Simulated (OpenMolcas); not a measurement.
**singlet SiH3S+, step by step**

Aim: the energy (UHF/STO-3G), then the energy (CASSCF(2,2)/STO-3G), then a single-point energy (CASPT2(2,2)/STO-3G), then the energy (SC-NEVPT2(2,2)/STO-3G), then a single-point energy (MRCI(2,2)/STO-3G) of singlet SiH3S+. 

The calculation is run with OpenMolcas 26.06.

1 further run of the same task is left out (it didn't finish).

### 1 The structure to begin with

SiH3S+: 5 atoms, total charge +1, spin state singlet. SMILES of the parent species: `[SiH3][S]`. The shape is that of a GFN2-xTB optimisation. That shape belongs to the parent species and isn't relaxed for this state.

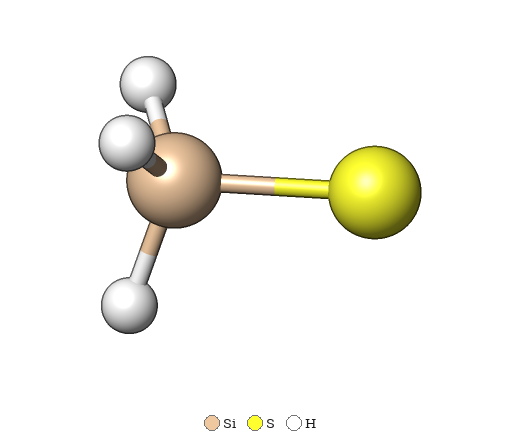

Viewed from a chosen angle; silicon light orange, sulfur yellow, hydrogen white.

### 2 A single-point energy at UHF/STO-3G (run 1)

step1.inp reads:

```
* H3SSi Hartree-Fock
>>> EXPORT MOLCAS_PRINT=2
&GATEWAY
BasLib=$CurrDir
Coord
5
angstrom
Si      -0.167770       0.029220      -0.022990
S        1.896460      -0.340120       0.280510
H       -0.884570      -0.664450       1.038200
H       -0.497250      -0.498140      -1.340140
H       -0.346870       1.473500       0.044420
Basis=STO-3G
Group=NoSym
&SEWARD
&SCF
UHF
Charge=1
Scramble=0.25
PrOrbitals=1 1
```

The basis set STO-3G is read from a file made from the Basis Set Exchange's data (not shown).

Launch:

```sh
$ export MOLCAS_MEM=1860
$ pymolcas step1.inp > step1.log
```

Log:

```text
--- Start Module: gateway ---
[...]
--- Stop Module: gateway /rc=_RC_ALL_IS_WELL_ ---
--- Start Module: seward ---
[...]
      Basis functions           21
--- Stop Module: seward /rc=_RC_ALL_IS_WELL_ ---
--- Start Module: scf ---
[...]
       Convergence after  17 Iterations
[...]
::    Total SCF energy                               -680.2934279309
[...]
      Total spin, S                                     0.6183520337
[...]
      Total electronic charge=   32.000000
      Total            charge=    1.000000
[...]
      Dipole Moment (debye):
      Origin of the operator (angstrom)=    0.8607   -0.1547    0.1281
                   X=  5.2968E-01               Y= -9.9988E-02               Z=  8.8318E-02           Total=  5.4622E-01
      Center of Charge (angstrom)
[...]
--- Stop Module: scf /rc=_RC_ALL_IS_WELL_ ---
[...]
```

It took 1.9 s on 1 thread of Arm Neoverse V1, shared host; peak memory 0.37 GiB.

### 3 A single-point energy at CASSCF(2,2)/STO-3G (run 2)

step2.input reads:

```
&gateway
 baslib = $CurrDir
 coord
 5
 angstrom
 Si      -0.167770       0.029220      -0.022990
 S        1.896460      -0.340120       0.280510
 H       -0.884570      -0.664450       1.038200
 H       -0.497250      -0.498140      -1.340140
 H       -0.346870       1.473500       0.044420
 basis = STO-3G
 group = NoSym

&seward

&rasscf
 fileorb = $CurrDir/step1.UnaOrb
 spin = 1
 nactel = 2 0 0
 inactive = 15
 ras2 = 2
 orblisting = Nothing
 orbappear = Compact
```

The basis set STO-3G is read from a file made from the Basis Set Exchange's data (not shown).

Launch:

```sh
$ export MOLCAS_MEM=1860
$ pymolcas step2.input > step2.log
```

Log:

```text
--- Start Module: gateway ---
[...]
--- Stop Module: gateway /rc=_RC_ALL_IS_WELL_ ---
--- Start Module: seward ---
[...]
      Basis functions           21
--- Stop Module: seward /rc=_RC_ALL_IS_WELL_ ---
--- Start Module: rasscf ---
[...]
      Number of active orbitals                  2
[...]
      Spin quantum number                      0.0
[...]
      Active orbitals                            2
[...]
      Number of CSFs                             3
[...]
      Number of root(s) required                 1
[...]
      Convergence after 11 iterations
[...]
      printout of CI-coefficients larger than  0.05 for root  1
      energy=    -680.262069
      conf/sym  11     Coeff  Weight
             1  20  -0.70793 0.50116
             3  02   0.70628 0.49884
      Natural orbitals and occupation numbers for root  1
      sym 1:   1.002327   0.997673
      ************************************************************************************************************************
      *                                                    Final results                                                     *
[...]
::    RASSCF root number  1 Total energy:   -680.26206861
[...]
      Total electronic charge=   32.000000
      Total            charge=    1.000000
[...]
      Dipole Moment (debye):
      Origin of the operator (angstrom)=    0.8607   -0.1547    0.1281
                   X=  4.9122E-01               Y= -9.1973E-02               Z=  8.0833E-02           Total=  5.0625E-01
      Center of Charge (angstrom)
[...]
--- Stop Module: rasscf /rc=_RC_ALL_IS_WELL_ ---
[...]
```

Run time: 1.8 s. Hardware: 1 thread of Arm Neoverse V1, shared host; peak memory 0.37 GiB.

### 4 The energy at CASPT2(2,2)/STO-3G (run 3)

step3.input reads:

```
&GATEWAY
 BasLib
 $CurrDir
 Coord
 5
 angstrom
 Si      -0.167770       0.029220      -0.022990
 S        1.896460      -0.340120       0.280510
 H       -0.884570      -0.664450       1.038200
 H       -0.497250      -0.498140      -1.340140
 H       -0.346870       1.473500       0.044420
 Basis
 STO-3G
 Group
 NoSym

&SEWARD

&RASSCF
 FileOrb
 $CurrDir/step2.RasOrb
 Spin
 1
 Nactel
 2 0 0
 Inactive
 15
 Ras2
 2
 OrbListing
 Nothing
 OrbAppear
 Compact

&CASPT2
 Imaginary
 0.1
 Frozen
 10
```

The basis set STO-3G is read from a file made from the Basis Set Exchange's data (not shown).

Launch:

```sh
$ export MOLCAS_MEM=1860
$ pymolcas step3.input > step3.log
```

Log:

```text
--- Start Module: gateway ---
[...]
--- Stop Module: gateway /rc=_RC_ALL_IS_WELL_ ---
[...]
      Basis functions           21
[...]
--- Start Module: rasscf ---
[...]
      Number of active orbitals                  2
[...]
      Spin quantum number                      0.0
[...]
      Active orbitals                            2
[...]
      Number of CSFs                             3
[...]
      Number of root(s) required                 1
[...]
      Convergence after  4 iterations
[...]
      printout of CI-coefficients larger than  0.05 for root  1
      energy=    -680.262069
      conf/sym  11     Coeff  Weight
             1  20  -0.70793 0.50116
             3  02   0.70628 0.49884
      Natural orbitals and occupation numbers for root  1
      sym 1:   1.002326   0.997674
      ************************************************************************************************************************
      *                                                    Final results                                                     *
[...]
::    RASSCF root number  1 Total energy:   -680.26206861
[...]
      Total electronic charge=   32.000000
      Total            charge=    1.000000
[...]
      Dipole Moment (debye):
      Origin of the operator (angstrom)=    0.8607   -0.1547    0.1281
                   X=  4.9135E-01               Y= -9.1974E-02               Z=  8.0802E-02           Total=  5.0637E-01
      Center of Charge (angstrom)
[...]
--- Stop Module: rasscf /rc=_RC_ALL_IS_WELL_ ---
--- Start Module: caspt2 ---
[...]
 ###    WARNING: User changed nr of frozen orbitals.                         ###
 ###############################################################################
[...]
      E2 (Variational):          -0.0459408854
      Total energy:            -680.3080094980
[...]
      Reference weight:           0.97632
[...]
::    CASPT2 Root  1     Total energy:   -680.30800950
[...]
--- Stop Module: caspt2 /rc=_RC_ALL_IS_WELL_ ---
[...]
```

It took 1.7 s on 1 thread of Arm Neoverse V1, shared host; peak memory 0.37 GiB.

### 5 A single-point energy at SC-NEVPT2(2,2)/STO-3G (run 4)

step4.inp reads:

```
* H3SSi NEVPT2

&GATEWAY
  BASLIB=$CurrDir
  COORD
  5
  angstrom
  Si      -0.167770       0.029220      -0.022990
  S        1.896460      -0.340120       0.280510
  H       -0.884570      -0.664450       1.038200
  H       -0.497250      -0.498140      -1.340140
  H       -0.346870       1.473500       0.044420
  BASIS=STO-3G
  GROUP=NoSym

&SEWARD

&RASSCF
  FILEORB=$CurrDir/step2.RasOrb
  SPIN=1
  NACTEL=2 0 0
  INACTIVE=15
  RAS2=2
  ORBLISTING=Nothing
  ORBAPPEAR=Compact

&CASPT2
  SC-NEVPT2
  FROZEN=10
```

The basis set STO-3G is read from a file made from the Basis Set Exchange's data (not shown).

Launch:

```sh
$ export MOLCAS_MEM=1860
$ pymolcas step4.inp > step4.log
```

Log:

```text
--- Start Module: gateway ---
[...]
--- Stop Module: gateway /rc=_RC_ALL_IS_WELL_ ---
[...]
      Basis functions           21
[...]
--- Start Module: rasscf ---
[...]
      Number of active orbitals                  2
[...]
      Spin quantum number                      0.0
[...]
      Active orbitals                            2
[...]
      Number of CSFs                             3
[...]
      Number of root(s) required                 1
[...]
      Convergence after  4 iterations
[...]
      printout of CI-coefficients larger than  0.05 for root  1
      energy=    -680.262069
      conf/sym  11     Coeff  Weight
             1  20  -0.70793 0.50116
             3  02   0.70628 0.49884
      Natural orbitals and occupation numbers for root  1
      sym 1:   1.002326   0.997674
      ************************************************************************************************************************
      *                                                    Final results                                                     *
[...]
::    RASSCF root number  1 Total energy:   -680.26206861
[...]
      Total electronic charge=   32.000000
      Total            charge=    1.000000
[...]
      Dipole Moment (debye):
      Origin of the operator (angstrom)=    0.8607   -0.1547    0.1281
                   X=  4.9135E-01               Y= -9.1974E-02               Z=  8.0802E-02           Total=  5.0637E-01
      Center of Charge (angstrom)
[...]
--- Stop Module: rasscf /rc=_RC_ALL_IS_WELL_ ---
--- Start Module: caspt2 ---
[...]
 ###    WARNING: User changed nr of frozen orbitals.                         ###
 ###############################################################################
[...]
      E2 (Variational):          -0.0453712367
[...]
      E2 (Variational):          -0.0453710374
      Total energy:            -680.3074396500
[...]
      Reference weight:           0.97701
[...]
::    SC-NEVPT2 Root  1     Total energy:   -680.30743965
[...]
--- Stop Module: caspt2 /rc=_RC_ALL_IS_WELL_ ---
[...]
```

It took 1.7 s on 1 thread of Arm Neoverse V1, shared host; peak memory 0.37 GiB.

### 6 A single-point energy at MRCI(2,2)/STO-3G (run 5)

step5.inp reads:

```
&GATEWAY
 BasLib=$CurrDir
 Coord
 5
 angstrom
 Si      -0.167770       0.029220      -0.022990
 S        1.896460      -0.340120       0.280510
 H       -0.884570      -0.664450       1.038200
 H       -0.497250      -0.498140      -1.340140
 H       -0.346870       1.473500       0.044420
 Basis=STO-3G
 Group=NoSym

&SEWARD

&RASSCF
 FileOrb=$CurrDir/step2.RasOrb
 Spin=1
 Nactel=2 0 0
 Inactive=15
 Ras2=2
 OrbListing=Nothing
 OrbAppear=Compact

&MOTRA
 LumOrb
 Frozen=10

&GUGA
 Electrons=12
 Spin=1
 Inactive=5
 Active=2
 CIAll=1

&MRCI
 SDCI
```

The basis set STO-3G is read from a file made from the Basis Set Exchange's data (not shown).

Launch:

```sh
$ export MOLCAS_MEM=1860
$ pymolcas step5.inp > step5.log
```

Log:

```text
--- Start Module: gateway ---
[...]
--- Stop Module: gateway /rc=_RC_ALL_IS_WELL_ ---
[...]
      Basis functions           21
[...]
      Number of active orbitals                  2
[...]
      Spin quantum number                      0.0
[...]
      Active orbitals                            2
[...]
      Number of CSFs                             3
[...]
      Number of root(s) required                 1
[...]
      Convergence after  4 iterations
[...]
      printout of CI-coefficients larger than  0.05 for root  1
      energy=    -680.262069
      conf/sym  11     Coeff  Weight
             1  20  -0.70793 0.50116
             3  02   0.70628 0.49884
      Natural orbitals and occupation numbers for root  1
      sym 1:   1.002326   0.997674
      ************************************************************************************************************************
      *                                                    Final results                                                     *
[...]
::    RASSCF root number  1 Total energy:   -680.26206861
[...]
      Dipole Moment (debye):
      Origin of the operator (angstrom)=    0.8607   -0.1547    0.1281
                   X=  4.9135E-01               Y= -9.1974E-02               Z=  8.0802E-02           Total=  5.0637E-01
      Center of Charge (angstrom)
[...]
      *** WARNING: Default frozen orbitals is overwritten by user input.
      *** Default values:   7
[...]
--- Start Module: guga ---
[...]
--- Stop Module: guga /rc=_RC_ALL_IS_WELL_ ---
--- Start Module: mrci ---
[...]
       (But an ACPF correction will be computed)
       USE THE DEFAULT ACPF G-VALUE GFAC=  0.16666666666666666
[...]
                      CI ENERGY:  -680.32811588
[...]
                ACPF CORRECTION:    -0.00313005
[...]
      Total electronic charge=   32.000000
      Total            charge=    1.000000
[...]
     ACPF CORRECTION:     -0.00313005
[...]
  CI State   1     Total energy:   -680.32811588     QDav:     -0.00379200     QACPF:     -0.00313005
[...]
--- Stop Module: mrci /rc=_RC_ALL_IS_WELL_ ---
[...]
```

It took 1.8 s on 1 thread of Arm Neoverse V1, shared host; peak memory 0.37 GiB.

### 7 What came out

| quantity | value |
| --- | --- |
| run 1, UHF/STO-3G: total energy | -680.29343 Eh |
| run 1, UHF/STO-3G: HOMO energy | -17.67 eV |
| run 1, UHF/STO-3G: LUMO energy | -4.96 eV |
| run 1, UHF/STO-3G: HOMO–LUMO gap | 12.71 eV |
| run 1, UHF/STO-3G: ⟨S²⟩ | 1.001 |
| run 2, CASSCF(2,2)/STO-3G: total energy | -680.26207 Eh |
| run 3, CASPT2(2,2)/STO-3G: total energy | -680.30801 Eh |
| run 4, SC-NEVPT2(2,2)/STO-3G: total energy | -680.30744 Eh |
| run 5, MRCI(2,2)/STO-3G: total energy | -680.32812 Eh |

⟨S²⟩ (run 1, UHF/STO-3G) is 1.00 where a pure singlet has 0.00: the reference is spin-contaminated. Mulliken charges (run 1, UHF/STO-3G) run from -0.05 on H4 to +0.63 on Si1; they depend strongly on the basis.
